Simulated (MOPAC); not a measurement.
# CH4BrFGe (SMILES [CH3][GeH]([F])[Br]) at PM7-HH

What is the vertical ionisation energy of CH4BrFGe at PM7-HH? 

The results are computed with MOPAC 23.2.5.

8 further runs of the same task are left out: 1 that didn't finish, 7 set aside as unsound or not needed.

**1. The system as given**

The species is CH4BrFGe (8 atoms), meant as a singlet with charge 0. SMILES: `[CH3][GeH]([F])[Br]`. The shape was relaxed beforehand at PM7-HH.

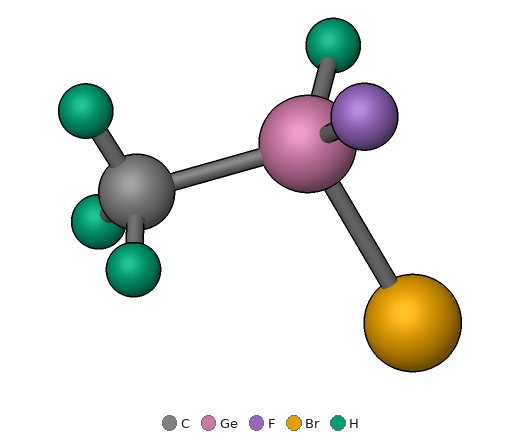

The structure, seen from a chosen angle (carbon grey, germanium pink, fluorine purple, bromine amber, hydrogen teal).

**2. Vibrational wavenumbers at PM7-HH**

job.mop

```
PM7-HH THERMO(200,600,200) FORCE AUX(PRECISION=9) THREADS=1
CH4BrFGe

C     -0.264091 1     1.002853 1     0.182195 1
Ge     0.435604 1    -0.752297 1    -0.198933 1
F      1.240264 1    -1.241497 1     0.920622 1
Br    -1.440650 1    -2.201039 1    -0.276541 1
H     -0.952713 1     1.304905 1    -0.628188 1
H     -0.800794 1     0.953762 1     1.151007 1
H      0.595635 1     1.696407 1     0.259280 1
H      1.115566 1    -0.925865 1    -1.540414 1
```

Started as:

```bash
$ mopac job.mop
```

job.out:

```text
MOPAC v23.2.5
PM7-HH CALCULATION RESULTS
[...]
           Empirical Formula: C H4 Ge F Br  =     8 atoms
      MOLECULAR POINT GROUP   :   C1
[...]
 DIPOLE           X         Y         Z       TOTAL
 POINT-CHG.    -2.196    -2.621    -3.008     4.554
 HYBRID         0.182     0.811    -0.002     0.831
 SUM           -2.015    -1.810    -3.010     4.049
          GRADIENT NORM =   0.07368
[...]
          ZERO POINT ENERGY      27.373 KCAL/MOL
[...]
 FREQUENCY            80.71         C 1 -- H 5         +34.0% (747.8%)      0.1%
[...]
 FREQUENCY           138.06         C 1 -- Ge2         +28.9% (423.3%)      5.5%
[...]
 FREQUENCY          2065.13         Ge2 -- H 8         +99.9% ( 99.8%)    100.0%
[...]
 FREQUENCY          2643.06         C 1 -- H 6         +60.2% ( 80.7%)     99.1%
[...]
 FREQUENCY          2649.10         C 1 -- H 5         +61.1% ( 81.3%)     99.2%
[...]
 FREQUENCY          2834.86         C 1 -- H 6         +34.1% ( 54.6%)     98.4%
[...]
   TEMP. (K)   PARTITION FUNCTION   H.O.F.    ENTHALPY  HEAT CAPACITY ENTROPY
                                   KCAL/MOL   CAL/MOLE    CAL/K/MOL  CAL/K/MOL
 298.00  VIB.     0.3313D+02                  2444.8682    15.1305    15.1602
         ROT.     0.2479D+06                   888.2803     2.9808    27.6634
         INT.     0.8212D+07                  3333.1485    18.1113    42.8236
         TRA.     0.2483D+28                  1480.4672     4.9680    41.5901
         TOT.                      -73.483    4813.6157    23.0794    84.4137
 200.00  VIB.     0.8262D+01                  1146.7163    11.2060     9.9299
         ROT.     0.1363D+06                   596.1613     2.9808    26.4747
[...]
           FORCE CONSTANT IN CARTESIAN COORDINATES (Millidynes/A)
    ATOM   CHEMICAL       X               Y               Z
   NUMBER   SYMBOL  FORCE CONSTANT  FORCE CONSTANT  FORCE CONSTANT
      1       C        4.361343        5.882414        5.801188
      2      Ge        3.072096        3.159094        2.619235
      3       F        0.598758        2.407751        0.268902
      4      Br        0.261799        0.360688        1.527290
      5       H        0.961167        3.697044        0.668401
      6       H        0.931720        1.743096        2.690792
      7       H        0.907148        1.195752        3.225112
      8       H        0.641690        1.067511        1.262569
[...]
 * JOB ENDED NORMALLY *
[...]
```

Wall time 0.1 s (1 thread of Intel Xeon 6975P-C (Granite Rapids), shared host).

**3. The doublet cation: the energy at PM7-HH**

run.mop

```
uhf 1scf charge=1 disp pm7-hh aux(precision=6) t=10m threads=1
CH4BrFGe energy

C -0.264091 1 1.002853 1 0.182195 1
Ge 0.435604 1 -0.752297 1 -0.198933 1
F 1.240264 1 -1.241497 1 0.920622 1
Br -1.440650 1 -2.201039 1 -0.276541 1
H -0.952713 1 1.304905 1 -0.628188 1
H -0.800794 1 0.953762 1 1.151007 1
H 0.595635 1 1.696407 1 0.259280 1
H 1.115566 1 -0.925865 1 -1.540414 1
```

Started as:

```bash
$ mopac run.mop
```

run.out:

```text
MOPAC v23.2.5
PM7-HH CALCULATION RESULTS
[...]
           Empirical Formula: C H4 Ge F Br  =     8 atoms
      MOLECULAR POINT GROUP   :   C1
[...]
     SCF FIELD WAS ACHIEVED
[...]
                              SUM =        144.14715 KCAL/MOL = FINAL HEAT OF FORMATION
          TOTAL ENERGY            =       -944.80467 EV
          ELECTRONIC ENERGY       =      -2265.95734 EV
          CORE-CORE REPULSION     =       1321.15267 EV
          COSMO AREA              =        123.51 SQUARE ANGSTROMS
          COSMO VOLUME            =        114.98 CUBIC ANGSTROMS
          IONIZATION POTENTIAL    =         15.525246 EV
          ALPHA SOMO LUMO (EV)    =        -15.525 -6.530
          BETA  SOMO LUMO (EV)    =        -15.629 -8.921
          NO. OF ALPHA ELECTRONS  =         13
          NO. OF BETA  ELECTRONS  =         12
          MOLECULAR WEIGHT        =        187.5350         POINT GROUP:  C1
[...]
                             CARTESIAN COORDINATES
   1    C       -0.264091000     1.002853000     0.182195000
   2   Ge        0.435604000    -0.752297000    -0.198933000
   3    F        1.240264000    -1.241497000     0.920622000
   4   Br       -1.440650000    -2.201039000    -0.276541000
   5    H       -0.952713000     1.304905000    -0.628188000
   6    H       -0.800794000     0.953762000     1.151007000
   7    H        0.595635000     1.696407000     0.259280000
   8    H        1.115566000    -0.925865000    -1.540414000
           Empirical Formula: C H4 Ge F Br  =     8 atoms
      MOLECULAR POINT GROUP   :   C1
[...]
              NET ATOMIC CHARGES AND DIPOLE CONTRIBUTIONS
  ATOM NO.   TYPE          CHARGE      No. of ELECS.   s-Pop       p-Pop       d-Pop
    1          C          -0.530707        4.5307     1.06436     3.46635
    2         Ge           0.764452        3.2355     1.16420     2.07135
    3          F          -0.444261        7.4443     1.92325     5.52101
    4         Br           0.435818        6.5642     1.91248     4.64894     0.00277
    5          H           0.186770        0.8132     0.81323
    6          H           0.198306        0.8017     0.80169
    7          H           0.213631        0.7864     0.78637
    8          H           0.175991        0.8240     0.82401
 DIPOLE           X         Y         Z       TOTAL
 POINT-CHG.    -1.836     1.881    -3.790     4.612
 HYBRID         0.339    -0.399     0.705     0.879
 SUM           -1.496     1.481    -3.085     3.735
[...]
                    (S**2)  =    0.753619
[...]
 * JOB ENDED NORMALLY *
[...]
```

Run time: 0.04 s. Hardware: 1 thread of Intel Xeon 6975P-C (Granite Rapids), shared host.

**4. Outcome**

Level: PM7-HH.

| quantity | value |
| --- | --- |
| run 2, PM7-HH: heat of formation | -73.5 kcal/mol |
| run 2, PM7-HH: lowest harmonic wavenumber | 81 cm⁻¹ |
| run 2, PM7-HH: highest harmonic wavenumber | 2835 cm⁻¹ |
| run 2, PM7-HH: zero-point energy | 114.5 kJ/mol |
| doublet cation: total energy | -34.72093 Eh |
| doublet cation: HOMO energy (over α and β) | -15.53 eV |
| doublet cation: LUMO energy (over α and β) | -8.92 eV |
| doublet cation: dispersion energy | -1.27 kJ/mol |
| doublet cation: heat of formation | 144.1 kcal/mol |
| doublet cation: ⟨S²⟩ | 0.754 |
| vertical ionisation energy (to the doublet cation) | 9.437 eV |

**Reading.** Removing an electron at fixed nuclei costs 9.44 eV (911 kJ/mol). All 18 modes (run 2, PM7-HH) are real, so the shape is a minimum at this level.
